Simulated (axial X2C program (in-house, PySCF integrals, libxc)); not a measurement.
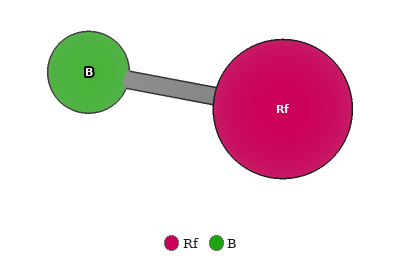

*The molecule at the reference distance of 2.181 Å.*

**Relativistic diatomic calculation, with input and output: RfB**

System: RfB, single determinant with M_S = 3/2 and |Λ| = 0.
Method: PBE0, spin-free X2C-1e, Rf dyall-cv3z, B dyall-v3z (cores contracted) (axial X2C program (in-house, PySCF integrals, libxc)).

Input file:
```
{"zs": [104, 5], "q": 0, "bas": ["dyall-cv3z", "dyall-v3z"], "levels": ["PBE0", "HF", "PBE"], "cc": true, "r0": 2.42, "thr": -1.0, "nmax": 90, "npts": 10, "nst": 2, "ntry": 6}
```

The line is the task of a batch: nuclear charges, charge, bases, the levels to run, a first guess of the distance and further settings. This report covers PBE0 without spin-orbit coupling. The log is that of the reference distance 2.181 Å, started from orbitals converged before.

The run was one of a batch that the task file lists, launched with:
```bash
python <driver script> task.json out
```

Log:
```
spin-free X2C-1e  PBE0
basis functions 264  fitting functions 1228  grid points 5078
iter        total energy     max residual
   1     -38554.050681907     7.54e-06
   2     -38554.050681912     1.11e-05
   3     -38554.050681913     4.20e-06
converged
one-electron -52350.58222715  Coulomb 14290.92907724  exact exchange -152.27561013  xc functional -468.28980343  nuclear repulsion 126.16788156
```

The points of the curve:

| R (Å) | E (hartree) | dipole (D; origin at the first atom, positive when the second is positive) | highest filled (eV) | lowest empty (eV) |
| --- | --- | --- | --- | --- |
| 1.897 | −38554.016013 | −3.09 | −5.33 | −2.57 |
| 1.985 | −38554.035328 | −3.37 | −5.30 | −2.41 |
| 2.050 | −38554.044054 | −3.57 | −5.26 | −2.31 |
| 2.116 | −38554.048912 | −3.75 | −5.22 | −2.23 |
| 2.181 | −38554.050682 | −3.91 | −5.18 | −2.15 |
| 2.257 | −38554.049749 | −4.07 | −5.14 | −2.07 |
| 2.334 | −38554.046399 | −4.21 | −5.09 | −2.11 |
| 2.432 | −38554.039665 | −4.34 | −5.03 | −2.15 |
| 2.552 | −38554.029195 | −4.42 | −4.90 | −2.19 |

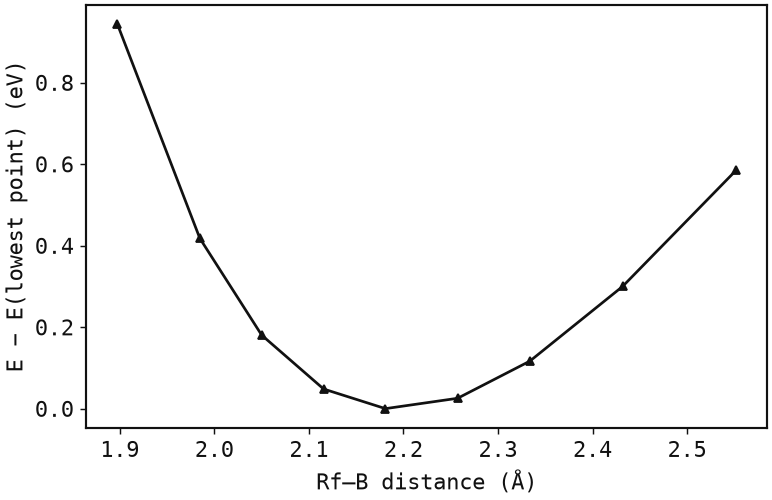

*Energy at 9 bond lengths, for one set of occupations held fixed; the line joins the points.*

A polynomial of degree 6 through 9 points gives rₑ = 2.194 Å, ωₑ = 610.5 cm⁻¹, ωₑxₑ = 2.9 cm⁻¹ and Bₑ = 0.3312 cm⁻¹. The minimum lies 3.41 eV below Rf + B, each computed as one determinant at the same level.

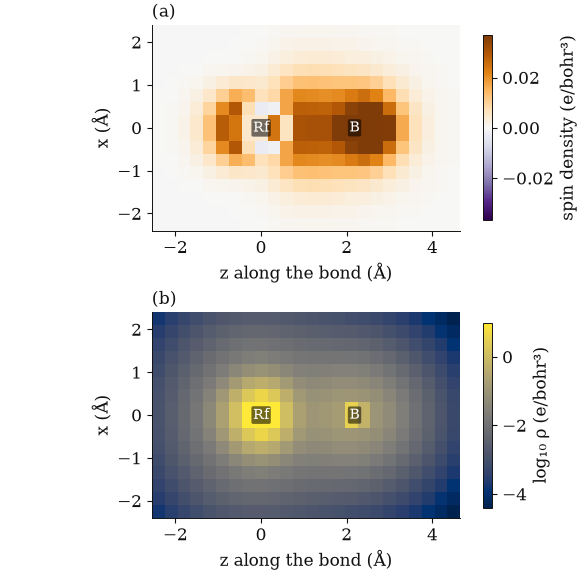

*(a) spin density; (b) electron density on a logarithmic scale, in a plane that holds the axis, at 2.18 Å, on points 0.3 Å apart (one half computed, the other mirrored); the structure near the nuclei is finer than these points.*

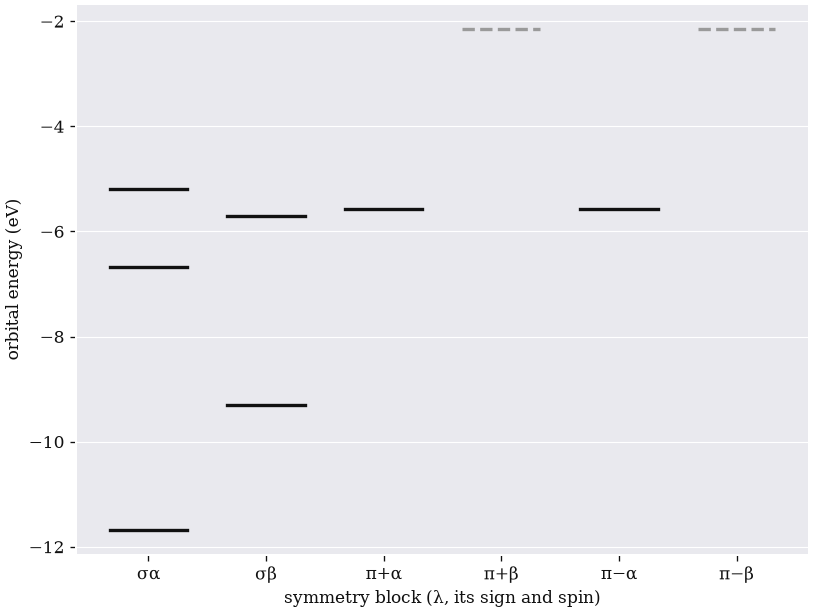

*Orbital energies near the frontier at 2.18 Å, filled (solid) and empty (dashed); a label such as π−α means λ = −1 and α spin.*

The highest filled orbital (σα; 46 % Rf d, 32 % B p) lies at −5.18 eV, the lowest empty one (π+β; 62 % Rf d, 34 % B p) at −2.15 eV.

Summary:

- outcome: converged
- bond length rₑ: 2.194 Å
- ωₑ: 610.5 cm⁻¹
- energy at the minimum: −38554.05073 hartree
- depth below the fragments: 3.41 eV
- largest ⟨S²⟩ along the curve: 3.76
- hardware: 1 thread of Arm Neoverse V1, 24 GiB of memory available, shared host
- wall time: 9.8 s

Remarks:

Limits: 9 of the 10 points asked for were kept.
